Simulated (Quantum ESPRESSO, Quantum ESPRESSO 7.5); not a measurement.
# AlP/GaP(110) interfaces, stepped through the in-plane cubic lattice constant

What law, if any, do the results for AlP/GaP(110) interfaces follow against the in-plane cubic lattice constant?

Method: plane-wave DFT, PBE, GBRV ultrasoft pseudopotentials, in Quantum ESPRESSO 7.5.

The structure was built from a prototype and need not be the compound's stable phase.

**1. The starting structure**

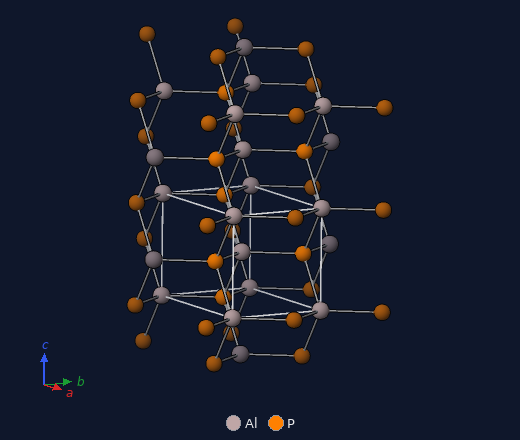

The cell as given, from the side, with the c axis up (aluminium light grey, phosphorus orange). 1×1×2 cells are drawn. Some periodic images of atoms are drawn too.

Set-up: Each bulk cell keeps the common in-plane lattice and relaxes along the normal and in its atoms; the superlattice is stacked from these relaxed cells and held, so that both halves are the crystals whose edges are computed. Edges are hung on the mean electrostatic potential over one period in the middle of each half. Fermi-Dirac smearing of 0.002 Ry; edges are taken by band count, which loses its meaning where this level closes a crystal's gap.

Members 5.464, 5.481, 5.499 and 5.516 took the same steps and show in the table alone.

**2. Relaxing cell and ions, 5.43 Å**

What the set-up leaves free in this member is relaxed.

m0.first.relax.in reads:

```
&control
  prefix = 'm0.first.relax'
  outdir = './out'
  pseudo_dir = './pseudo'
  nstep = 70
  forc_conv_thr = 0.0004
  calculation = 'vc-relax'
/
&system
  ibrav = 0
  nat = 4
  ntyp = 2
  ecutwfc = 48
  ecutrho = 240
  occupations = 'smearing'
  smearing = 'fd'
  degauss = 0.002
/
&electrons
  conv_thr = 1e-09
  mixing_beta = 0.4
  electron_maxstep = 120
/
&ions
/
&cell
  cell_dofree = 'z'
  press_conv_thr = 0.4
/
ATOMIC_SPECIES
  Al  26.9815  al_pbe_v1.uspp.F.UPF
  P   30.9738  p_pbe_v1.5.uspp.F.UPF
CELL_PARAMETERS angstrom
  5.43000000000000 0.00000000000000 0.00000000000000
  0.00000000000000 3.83958982184295 0.00000000000000
  0.00000000000000 0.00000000000000 3.93788332128213
ATOMIC_POSITIONS crystal
  Al  0.000000000000 0.000000000000 0.000000000000
  P   0.250000000000 0.500000000000 0.000000000000
  Al  0.500000000000 0.500000000000 0.500000000000
  P   0.750000000000 0.000000000000 0.500000000000
K_POINTS automatic
  3 4 4 0 0 0
```

The run is started by

```bash
> OMP_NUM_THREADS=1 mpirun -n 4 pw.x -nk 2 -in m0.first.relax.in > m0.first.relax.out
```

What it wrote:

```text
Program PWSCF v.7.5 starts
[citation notice left out]

     Parallel version (MPI & OpenMP), running on       4 processor cores
     Number of MPI processes:                 4
     Threads/MPI process:                     1

     MPI processes distributed on     1 nodes
[...]
Current dimensions of program PWSCF are:
     Max number of different atomic species (ntypx) = 10
     Max number of k-points (npk) =  40000
     Max angular momentum in pseudopotentials (lmaxx) =  4
     Found identity + ( -0.5000 -0.5000 -0.5000) symmetry
     This is a supercell, fractional translations are disabled
     Message from routine setup:
     using ibrav=0 with symmetry is DISCOURAGED, use correct ibrav instead

     K-points division:     npool     =       2
     R & G space division:  proc/nbgrp/npool/nimage =       2
     Subspace diagonalization in iterative solution of the eigenvalue problem:
     a serial algorithm will be used

     Parallelization info
     --------------------
     sticks:   dense  smooth     PW     G-vecs:    dense   smooth      PW
     Min         704     562    168                17372    12422    2022
     Max         705     563    169                17373    12423    2023
     Sum        1409    1125    337                34745    24845    4045

     Using Slab Decomposition

     bravais-lattice index     =            0
     lattice parameter (alat)  =      10.2612  a.u.
     unit-cell volume          =     554.0438 (a.u.)^3
     number of atoms/cell      =            4
     number of atomic types    =            2
     number of electrons       =        16.00
     number of Kohn-Sham states=           12
     kinetic-energy cutoff     =      48.0000  Ry
     charge density cutoff     =     240.0000  Ry
     scf convergence threshold =      1.0E-09
     mixing beta               =       0.4000
     number of iterations used =            8  plain     mixing
     energy convergence thresh.=      1.0E-04
     force convergence thresh. =      4.0E-04
     press convergence thresh. =      4.0E-01
     Exchange-correlation=  SLA  PW   PBX  PBC
                           (   1   4   3   4   0   0   0)
     nstep                     =           70

     celldm(1)=  10.261213  celldm(2)=   0.000000  celldm(3)=   0.000000
     celldm(4)=   0.000000  celldm(5)=   0.000000  celldm(6)=   0.000000

     crystal axes: (cart. coord. in units of alat)
               a(1) = (   1.000000   0.000000   0.000000 )
               a(2) = (   0.000000   0.707107   0.000000 )
               a(3) = (   0.000000   0.000000   0.725209 )

     reciprocal axes: (cart. coord. in units 2 pi/alat)
               b(1) = (  1.000000  0.000000  0.000000 )
               b(2) = (  0.000000  1.414214  0.000000 )
               b(3) = (  0.000000  0.000000  1.378913 )

     PseudoPot. # 1 for Al read from file:
     ./pseudo/al_pbe_v1.uspp.F.UPF
     Pseudo is Ultrasoft + core correction, Zval =  3.0
     Generated by new atomic code, or converted to UPF format
     Using radial grid of  893 points,  3 beta functions with:
                l(1) =   0
                l(2) =   1
                l(3) =   2
     Q(r) pseudized with  8 coefficients,  rinner =    0.900   0.900   0.900
                                                       0.900   0.900

     PseudoPot. # 2 for P  read from file:
     ./pseudo/p_pbe_v1.5.uspp.F.UPF
     Pseudo is Ultrasoft + core correction, Zval =  5.0
     Generated by new atomic code, or converted to UPF format
     Using radial grid of  903 points,  6 beta functions with:
                l(1) =   0
                l(2) =   0
                l(3) =   1
                l(4) =   1
                l(5) =   2
                l(6) =   2
     Q(r) pseudized with  8 coefficients,  rinner =    1.300   1.300   1.300
                                                       1.300   1.300

     atomic species   valence    mass     pseudopotential
     Al                3.00    26.98150     Al( 1.00)
     P                 5.00    30.97380     P ( 1.00)

      4 Sym. Ops. (no inversion) found

   Cartesian axes

     site n.     atom                  positions (alat units)
         1        Al     tau(   1) = (   0.0000000   0.0000000   0.0000000  )
         2        P      tau(   2) = (   0.2500000   0.3535534   0.0000000  )
         3        Al     tau(   3) = (   0.5000000   0.3535534   0.3626044  )
         4        P      tau(   4) = (   0.7500000   0.0000000   0.3626044  )

     number of k points=    18  Fermi-Dirac smearing, width (Ry)=  0.0020
                       cart. coord. in units 2pi/alat
        k(    1) = (   0.0000000   0.0000000   0.0000000), wk =   0.0416667
        k(    2) = (   0.0000000   0.0000000   0.3447283), wk =   0.0833333
        k(    3) = (   0.0000000   0.0000000  -0.6894567), wk =   0.0416667
        k(    4) = (   0.0000000   0.3535534   0.0000000), wk =   0.0833333
        k(    5) = (   0.0000000   0.3535534   0.3447283), wk =   0.1666667
        k(    6) = (   0.0000000   0.3535534  -0.6894567), wk =   0.0833333
        k(    7) = (   0.0000000  -0.7071068   0.0000000), wk =   0.0416667
        k(    8) = (   0.0000000  -0.7071068   0.3447283), wk =   0.0833333
        k(    9) = (   0.0000000  -0.7071068  -0.6894567), wk =   0.0416667
        k(   10) = (   0.3333333   0.0000000   0.0000000), wk =   0.0833333
[...]
k(   18) = (   0.3333333  -0.7071068  -0.6894567), wk =   0.0833333

     Dense  grid:    34745 G-vectors     FFT dimensions: (  54,  36,  40)

     Smooth grid:    24845 G-vectors     FFT dimensions: (  45,  36,  36)

     Estimated max dynamical RAM per process >      46.20 MB

     Estimated total dynamical RAM >     176.30 MB

     Initial potential from superposition of free atoms

     starting charge      15.9947, renormalised to      16.0000
     Starting wfcs are   16 randomized atomic wfcs

     total cpu time spent up to now is        0.5 secs

     per-process dynamical memory:    23.3 Mb

     Self-consistent Calculation

     iteration #  1     ecut=    48.00 Ry     beta= 0.40
     Davidson diagonalization with overlap
     ethr =  1.00E-02,  avg # of iterations =  3.4

     total cpu time spent up to now is        0.8 secs

     total energy              =     -44.61262866 Ry
     estimated scf accuracy    <       0.18708746 Ry

     iteration #  2     ecut=    48.00 Ry     beta= 0.40
[...]
total energy              =     -44.62719868 Ry
     estimated scf accuracy    <       0.02786410 Ry

[...]
total cpu time spent up to now is        6.3 secs

     per-process dynamical memory:    53.2 Mb

     Self-consistent Calculation

     iteration #  1     ecut=    48.00 Ry     beta= 0.40
     Davidson diagonalization with overlap
     ethr =  1.00E-06,  avg # of iterations =  4.3

     Threshold (ethr) on eigenvalues was too large:
     Diagonalizing with lowered threshold

     Davidson diagonalization with overlap
     ethr =  5.17E-08,  avg # of iterations =  4.6

     total cpu time spent up to now is        6.9 secs

     total energy              =     -44.62997178 Ry
     estimated scf accuracy    <       0.00001265 Ry

[...]
iteration #  7     ecut=    48.00 Ry     beta= 0.40
[...]
End of self-consistent calculation

[...]
the Fermi energy is     5.7649 ev

!    total energy              =     -44.62997292 Ry
     estimated scf accuracy    <          4.1E-12 Ry
     smearing contrib. (-TS)   =      -0.00000000 Ry
     internal energy E=F+TS    =     -44.62997292 Ry

     The total energy is F=E-TS. E is the sum of the following terms:
     one-electron contribution =       6.92032727 Ry
     hartree contribution      =       3.74095612 Ry
     xc contribution           =     -20.48833556 Ry
     ewald contribution        =     -34.80292076 Ry

     convergence has been achieved in   7 iterations

     Forces acting on atoms (cartesian axes, Ry/au):

     atom    1 type  1   force =    -0.00052706    0.00000000    0.00000000
     atom    2 type  2   force =     0.00052725    0.00000000    0.00000000
     atom    3 type  1   force =    -0.00052703    0.00000000    0.00000000
     atom    4 type  2   force =     0.00052683    0.00000000    0.00000000

     Total force =     0.001054     Total SCF correction =     0.000001

     Computing stress (Cartesian axis) and pressure

          total   stress  (Ry/bohr**3)                   (kbar)     P=       16.74
   0.00011049   0.00000000   0.00000000           16.25        0.00        0.00
   0.00000000   0.00021766   0.00000000            0.00       32.02        0.00
   0.00000000   0.00000000   0.00001314            0.00        0.00        1.93

     Energy error            =      8.9E-05 Ry
     Gradient error          =      5.3E-04 Ry/Bohr
     Cell gradient error     =      1.9E+00 kbar

     number of scf cycles    =   3
     number of bfgs steps    =   2

     enthalpy           old  =     -44.6298842185 Ry
     enthalpy           new  =     -44.6299729194 Ry

     CASE: enthalpy          _new < enthalpy          _old

     new trust radius        =       0.0014016644 bohr
     new conv_thr            =            1.0E-11 Ry

     new unit-cell volume =    553.09011 a.u.^3 (    81.95950 Ang^3 )
     density =      2.34840 g/cm^3

CELL_PARAMETERS (angstrom)
   5.430000000   0.000000000   0.000000000
   0.000000000   3.839589822   0.000000000
   0.000000000   0.000000000   3.931104890

ATOMIC_POSITIONS (crystal)
Al              -0.0017617036        0.0000000000        0.0000000000
P                0.2517616543        0.5000000000        0.0000000000
Al               0.4982382987        0.5000000000        0.5000000000
P                0.7517617505        0.0000000000        0.5000000000

[...]
NEW-OLD atomic charge density approx. for the potential
     New effective cutoffs (rho, wfc):  240.78   48.14

     total cpu time spent up to now is        9.1 secs

     per-process dynamical memory:    53.8 Mb

[...]
!    total energy              =     -44.62997652 Ry
[...]
Total force =     0.000311     Total SCF correction =     0.000002
[...]
number of bfgs steps    =   3
[...]
new trust radius        =       0.0021021833 bohr
[...]
!    total energy              =     -44.62997916 Ry
[...]
Total force =     0.000014     Total SCF correction =     0.000000
[...]
number of bfgs steps    =   4
[...]
new trust radius        =       0.0031402024 bohr
[...]
!    total energy              =     -44.62998066 Ry
[...]
Total force =     0.000129     Total SCF correction =     0.000000
[...]
Self-consistent Calculation

     iteration #  1     ecut=    48.00 Ry     beta= 0.40
     Davidson diagonalization with overlap
     c_bands:  1 eigenvalues not converged
     c_bands:  2 eigenvalues not converged
     c_bands:  2 eigenvalues not converged
     c_bands:  1 eigenvalues not converged
     c_bands:  2 eigenvalues not converged
     ethr =  1.00E-06,  avg # of iterations = 18.6

     total cpu time spent up to now is       17.3 secs

     total energy              =     -44.61578960 Ry
     estimated scf accuracy    <       0.19160812 Ry

[...]
iteration # 13     ecut=    48.00 Ry     beta= 0.40
[...]
End of self-consistent calculation

          k = 0.0000 0.0000 0.0000 (  3083 PWs)   bands (ev):

    -6.5353  -4.1808  -0.3009   2.6421   2.9352   4.8347   4.9833   5.0326
     6.4617   7.3701   8.1124   9.3295

          k = 0.0000 0.0000 0.3449 (  3088 PWs)   bands (ev):

    -6.1043  -4.2526  -0.0592   1.5028   2.7116   3.2902   3.9344   4.8608
     7.4717   9.2664   9.6971   9.7097

          k = 0.0000 0.0000-0.6899 (  3108 PWs)   bands (ev):

    -5.0350  -5.0350   0.6139   0.6139   2.1440   2.1440   4.1514   4.1514
     8.7523   8.7523  11.1589  11.1590

          k = 0.0000 0.3536 0.0000 (  3096 PWs)   bands (ev):

    -6.0770  -4.1984  -0.0234   1.5861   2.8192   3.0259   4.0114   4.6836
     7.1740   8.9194   9.6505   9.7739

          k = 0.0000 0.3536 0.3449 (  3106 PWs)   bands (ev):

    -5.6631  -4.1547   0.0316   1.7942   2.0340   2.1440   3.6704   3.6907
     7.8116   9.0106   9.2149  10.7119

          k = 0.0000 0.3536-0.6899 (  3120 PWs)   bands (ev):

    -4.6874  -4.6874   0.3492   0.3492   2.4734   2.4734   2.9692   2.9692
     7.9958   7.9958   8.9119   8.9119

[...]
the Fermi energy is     5.7316 ev

!    total energy              =     -44.62998066 Ry
     estimated scf accuracy    <          8.0E-12 Ry
     smearing contrib. (-TS)   =      -0.00000000 Ry
     internal energy E=F+TS    =     -44.62998066 Ry

     The total energy is F=E-TS. E is the sum of the following terms:
     one-electron contribution =       6.89757120 Ry
     hartree contribution      =       3.74457537 Ry
     xc contribution           =     -20.48512096 Ry
     ewald contribution        =     -34.78700628 Ry

     convergence has been achieved in  13 iterations

     Forces acting on atoms (cartesian axes, Ry/au):

     atom    1 type  1   force =     0.00006435    0.00000000    0.00000000
     atom    2 type  2   force =    -0.00006436    0.00000000    0.00000000
     atom    3 type  1   force =     0.00006433    0.00000000    0.00000000
     atom    4 type  2   force =    -0.00006432    0.00000000    0.00000000

     Total force =     0.000129     Total SCF correction =     0.000000

     Computing stress (Cartesian axis) and pressure

          total   stress  (Ry/bohr**3)                   (kbar)     P=       15.43
   0.00010347   0.00000000   0.00000000           15.22        0.00        0.00
   0.00000000   0.00021033   0.00000000            0.00       30.94        0.00
   0.00000000   0.00000000   0.00000078            0.00        0.00        0.11

[...]
=------------------------------------------------------------------------------=
   JOB DONE.
=------------------------------------------------------------------------------=
```

Wall time 22 s (4 MPI ranks of Arm Neoverse V2, shared host); peak memory 0.34 GiB; 87 s of CPU time.

Relaxation path:

| step | energy less that of the first step (eV) | largest force (eV/Å) | volume (Å³) |
| --- | --- | --- | --- |
| 1 | 0.0000 | 0.2076 | 82.10 |
| 2 | -0.0030 | 0.1137 | 82.00 |
| 3 | -0.0042 | 0.0136 | 81.94 |
| 4 | -0.0043 | 0.0040 | 81.96 |
| 5 | -0.0043 | 0.0002 | 82.00 |
| 6 | -0.0043 | 0.0017 | 82.05 |
| 7 | -0.0043 | 0.0017 | 82.05 |

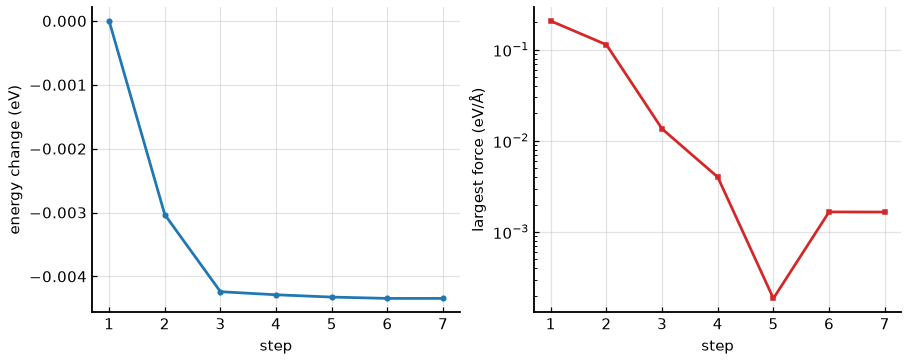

Energy and largest force along the relaxation.

| cell as run | before | after | change |
| --- | --- | --- | --- |
| a (Å) | 5.430 | 5.430 | +0.0 % |
| b (Å) | 3.840 | 3.840 | +0.0 % |
| c (Å) | 3.938 | 3.935 | -0.1 % |
| volume (Å³/atom) | 20.53 | 20.51 | -0.1 % |

The atoms that moved most (Å, as changes of fractional coordinates times the final cell):

| atom | dx | dy | dz | length |
| --- | --- | --- | --- | --- |
| P2 | 0.010 | 0.000 | 0.000 | 0.010 |
| Al1 | -0.010 | 0.000 | 0.000 | 0.010 |
| Al3 | -0.010 | 0.000 | 0.000 | 0.010 |
| P4 | 0.010 | 0.000 | 0.000 | 0.010 |

The relaxed structure:

```cif
data_structure
_symmetry_space_group_name_H-M 'P 1'
_symmetry_Int_Tables_number 1
_cell_length_a 5.4300
_cell_length_b 3.8396
_cell_length_c 3.9355
_cell_angle_alpha 90.000
_cell_angle_beta 90.000
_cell_angle_gamma 90.000
_cell_volume 82.05
loop_
_atom_site_label
_atom_site_type_symbol
_atom_site_fract_x
_atom_site_fract_y
_atom_site_fract_z
_atom_site_occupancy
Al1 Al 0.99811 0.00000 0.00000 1
P2 P 0.25189 0.50000 0.00000 1
Al3 Al 0.49811 0.50000 0.50000 1
P4 P 0.75189 0.00000 0.50000 1
```

 The last row is no step: it is a fresh SCF in the final cell with a new plane-wave basis, +0 meV from the row before.

This step gave:

* free energy: -607.2218 eV
* Fermi energy: 5.732 eV

(Continued in part 2 of 10.)

[Logs are printed without paths, hosts, clocks, repeated set-up lines and the standing remarks that a program may print on its own settings, such as how far it seeks lower states.]

[Hosts, paths, dates, database ids (printed as entryN), source tags and the programs' standing remarks are cut or masked in the printed files.]

[Maps of the electrostatic potential energy from the unnamed code leave out the sawtooth potential of an applied field or a dipole correction, so their vacuum need not be flat; planar profiles and work functions include it.]
